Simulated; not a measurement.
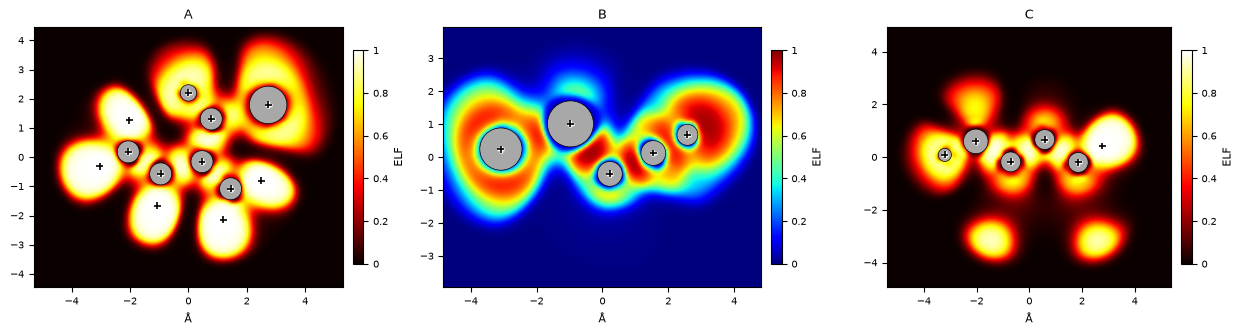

The electron localisation function of 3 systems, each on a plane through atoms (crosses mark nuclei in the plane; grey discs cover the cores).

These are results of an electronic-structure code, isolated molecule in a Gaussian basis; Kohn-Sham density functional theory, functional PBE0, not measurements.

System 1: C4H8BrNSi (SMILES CC(C)(C#N)[SiH2]Br), the plane of atoms C4, C2 and Si7. Geometry: PBE-D3(BJ)/def2-SVP.

```xyz
15

C    -2.9994   -0.6144   -0.5949
C    -1.8529   -0.6179    0.4413
C    -1.7450   -1.9780    1.1670
C    -2.0151    0.4741    1.4020
Br    0.2680   -1.7588   -1.9510
N    -2.1024    1.3691    2.1569
Si   -0.1747   -0.1801   -0.4146
H    -2.8109   -1.3886   -1.3650
H    -3.9651   -0.8421   -0.0993
H    -3.0945    0.3662   -1.1010
H    -0.9389   -1.9771    1.9266
H    -2.7001   -2.2172    1.6776
H    -1.5319   -2.7793    0.4317
H     0.9280   -0.1816    0.5995
H    -0.2896    1.1414   -1.1109
```

System 2: C3H9BF2Si2, the plane of atoms C1, C2 and C3. Geometry: r2SCAN-D4/def2-SVP.

```xyz
17

C     1.0032    0.5975    2.0280
C     1.6548    0.5594    0.6283
C     0.6183    0.6674   -0.5063
B     1.9426    0.3137    3.2236
F     1.6355    0.6789    4.4649
F     3.0828   -0.3549    3.0749
Si   -0.7213   -0.6677   -0.2524
Si   -0.3993   -0.7340    2.0731
H     0.4691    1.5522    2.1941
H     2.2256   -0.3818    0.5239
H     2.4013    1.3696    0.5407
H     1.0984    0.5938   -1.4965
H     0.1256    1.6565   -0.4674
H    -0.3569   -1.9553   -0.9211
H    -2.0752   -0.2439   -0.7214
H    -1.5245   -0.3141    2.9598
H     0.1358   -2.0404    2.5724
```

System 3: C5H5BrO (SMILES C=CC(=C)C(=O)Br), the molecular plane. Geometry: B3LYP-D3(BJ)/def2-SVP.

| atom | x (Å) | y (Å) | z (Å) |
| --- | --- | --- | --- |
| C | -0.2816 | -0.8196 | -0.7849 |
| C | -0.9991 | 0.2856 | -0.5377 |
| C | -2.2934 | 0.4241 | 0.1579 |
| C | -2.8540 | 1.6429 | 0.3025 |
| C | -2.9573 | -0.8056 | 0.6904 |
| Br | -4.7145 | -0.5265 | 1.6227 |
| O | -2.5521 | -1.9173 | 0.6171 |
| H | -0.6040 | -1.8119 | -0.4726 |
| H | 0.6682 | -0.7356 | -1.3191 |
| H | -0.6035 | 1.2465 | -0.8856 |
| H | -2.3482 | 2.5259 | -0.0960 |
| H | -3.8072 | 1.7831 | 0.8107 |

Q: Match each panel to its system.

A: Panel A is system 3, C5H5BrO: the plane holds C, Br, O and H. C–O (1.19 Å): the ELF peaks at about 0.85 between the atoms; a multiple bond. Panel B is system 1, C4H8BrNSi: the plane holds C, Br, N and Si. C–N (1.17 Å): the ELF peaks at about 0.85 between the atoms (a multiple bond). Panel C is system 2, C3H9BF2Si2: the plane holds C, B, F and H. B–F (1.33 Å): the ELF peaks at about 0.85 between the atoms (a shared but strongly polarised pair).

Time and hardware: 3 timed runs behind this (inputs of 12 to 17 atoms) took 6.6 to 11 s of wall time each, on 4 threads of Arm Neoverse V1. Launch command: `dft run input.yaml --threads 4 --pin off --max-ram 7830MiB --events-out events.jsonl --progress --plain --runs-dir runs`. The hosts were shared, so the times are rough. The program was a development build.
